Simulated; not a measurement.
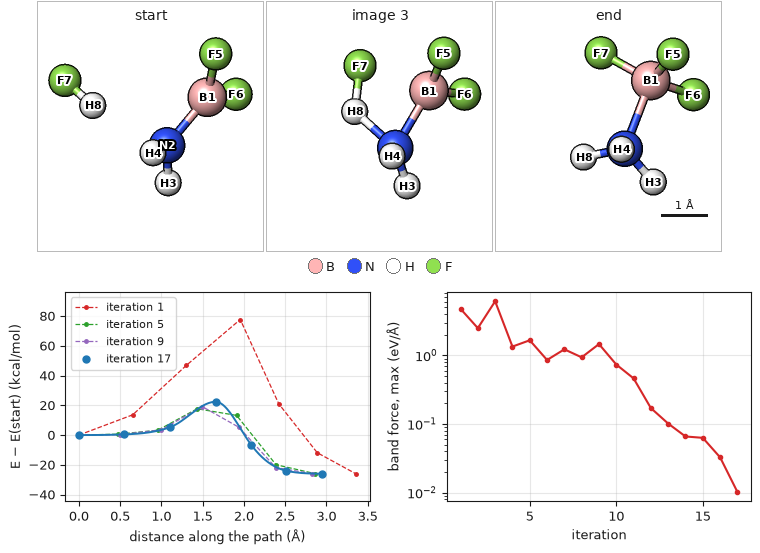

A nudged-elastic-band calculation for BNH3F3. Images are numbered from 0 (start) to 6 (end). The plot follows the band through its iterations. Style: ball-and-stick. Shown at a tilt.

Level of theory: RHF/def2-SVP. Settings: 5 movable images; climbing image; force threshold 0.03 eV/Å; iteration limit 60; starting path through a guess of the saddle point.

> Did the band converge, and can the barrier be trusted?

The result is final at these settings. The band converged in 17 iterations. The largest component of the band force went from 4.8 to 0.01 eV/Å. The climbing image converged on the top of the path. Its vibrational analysis gives one imaginary mode (1512i cm⁻¹), as a transition state must have. The first iteration put the highest image at 77.7 kcal/mol. The energy climbs by 22.4 kcal/mol to image 3 and then falls by 48.3 kcal/mol, so the end point sits at −26.0 kcal/mol.

Limits of the set-up: Hartree-Fock leaves out electron correlation.

Cost: of two timed runs behind this, the shorter took 51 s of wall time and the longer 1.7 min, on one thread of Arm Neoverse V2. The hosts were shared, so the times are rough. The program was a development build.
